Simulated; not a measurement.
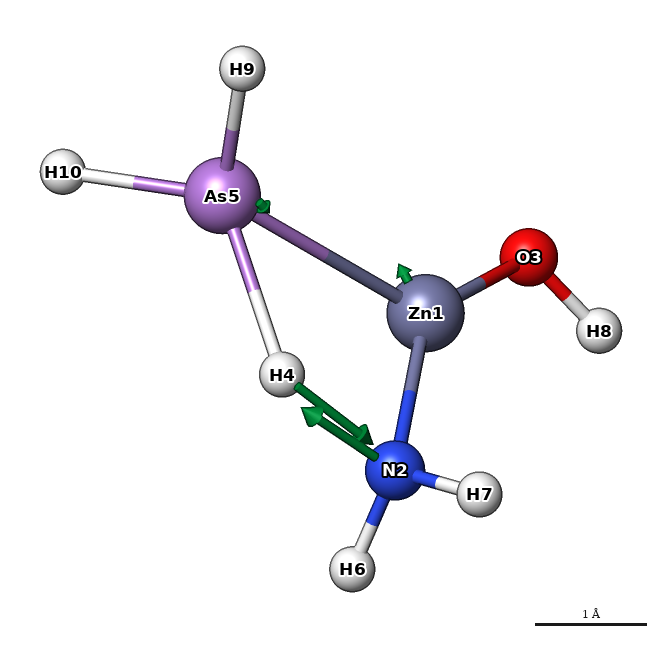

Arrows show the forces on the atoms, 1 Å of arrow for 1 eV/Å; forces under a tenth of the largest aren't drawn. Level of theory: PBE0-D4/def2-SVP.

List the force components in the frame of the picture (x right, y up, z towards the viewer), in eV/Å.

```json
{"atom": "Zn1", "Fx": "−0.09", "Fy": "0.17", "Fz": "0.00"}
{"atom": "N2", "Fx": "−0.68", "Fy": "0.46", "Fz": "0.50"}
{"atom": "O3", "Fx": "−0.01", "Fy": "0.00", "Fz": "0.01"}
{"atom": "H4", "Fx": "0.70", "Fy": "−0.53", "Fz": "−0.41"}
{"atom": "As5", "Fx": "0.10", "Fy": "−0.10", "Fz": "−0.08"}
{"atom": "H6", "Fx": "0.01", "Fy": "0.01", "Fz": "−0.01"}
{"atom": "H7", "Fx": "−0.03", "Fy": "0.01", "Fz": "0.00"}
{"atom": "H8", "Fx": "−0.01", "Fy": "−0.01", "Fz": "0.01"}
{"atom": "H9", "Fx": "−0.01", "Fy": "−0.01", "Fz": "−0.01"}
{"atom": "H10", "Fx": "0.03", "Fy": "0.01", "Fz": "0.00"}
```

Time and hardware: the PBE0-D4/def2-SVP run behind this (10 atoms in its input) took 55 s of wall time on 8 threads of Arm Neoverse V2. The host was shared, so the time is rough. The program was a development build.
